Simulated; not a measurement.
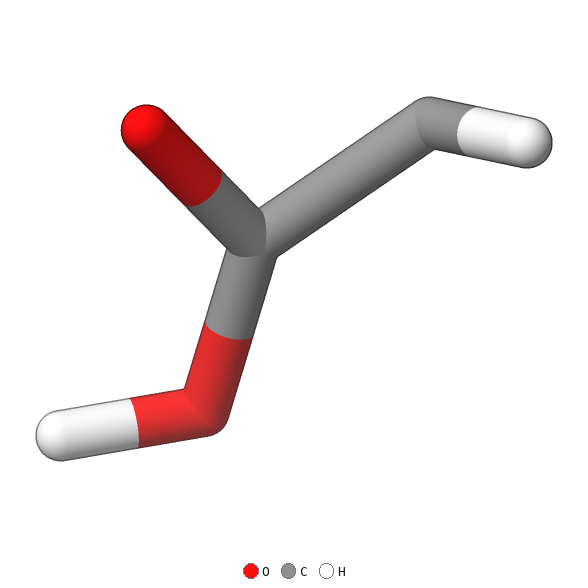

The picture shows the input geometry.

The calculation was set up as follows.

```yaml
crystal:
  periodic: [false, false, false]
  atoms:
    - {symbol: O, position_ang: [-0.517042, 0.924497, -0.813830]}
    - {symbol: C, position_ang: [-0.120193, -0.017643, 0.007018]}
    - {symbol: C, position_ang: [0.640774, 0.016376, 1.169696]}
    - {symbol: O, position_ang: [-0.464914, -1.202725, 0.015565]}
    - {symbol: H, position_ang: [-1.164537, 0.539258, -1.423991]}
    - {symbol: H, position_ang: [1.668113, -0.323763, 0.999442]}
basis:
  gaussian: {orbitals: def2-SVP}
hamiltonian: {xc: {name: revPBE}, dispersion: d3bjatm}
md: {timestep: 1 fs, n_steps: 20, ensemble: nvt_langevin, temperature: 1000, initial_velocities: maxwell_boltzmann, friction: 0.01, seed: 902}
```

Command:

```sh
dft run in.yaml --threads 2 --pin off --events-out ev --progress --plain --max-ram 4352MiB
```

What the program printed (its end):

```
mean field -6190.06085070 eV, -227.4805404892 hartree, gradient 1.7e-5 eV, S^2 0.000000; 1 other end points of the search recorded, 0 dependent functions left out
the calculation of the forces begins
reference -6190.06087644 eV, -227.4805414353 hartree; 15, 15 occupied and 51, 51 virtual orbitals, 718 factors
md step    20: t =    20.00 fs  T =   456.8 K  F+E_penalty+E_count = -6190.28110468 eV  E_kin = 0.354273 eV  (30 SCF iters, 3 dispersion substeps)
Total energy: -6190.28113042 eV, -227.4886356198 hartree
Atom 0 at    -0.632791     0.883037    -0.879430 Å, force     2.259770     1.297507     3.311801 eV/Å
Atom 1 at    -0.169618    -0.059502    -0.015032 Å, force     1.778983     0.461674     0.870134 eV/Å
Atom 2 at     0.758325     0.105400     1.169511 Å, force     0.696872    -0.191091    -2.025255 eV/Å
Atom 3 at    -0.469702    -1.263967    -0.035081 Å, force     0.123709     0.080786     0.129272 eV/Å
Atom 4 at    -1.081980     0.422572    -1.535793 Å, force    -2.029426    -1.751542    -2.569852 eV/Å
Atom 5 at     1.967547    -0.023254     0.853053 Å, force    -2.829909     0.102667     0.283900 eV/Å
Dipole moment:     0.047406     0.168676    -0.531481 e Å
```

Self-consistency was reached.

Run time: the run behind this (6 atoms in its input) took 13 s of wall time on 2 threads of Arm Neoverse V2. The host was shared, and the program was a development build.
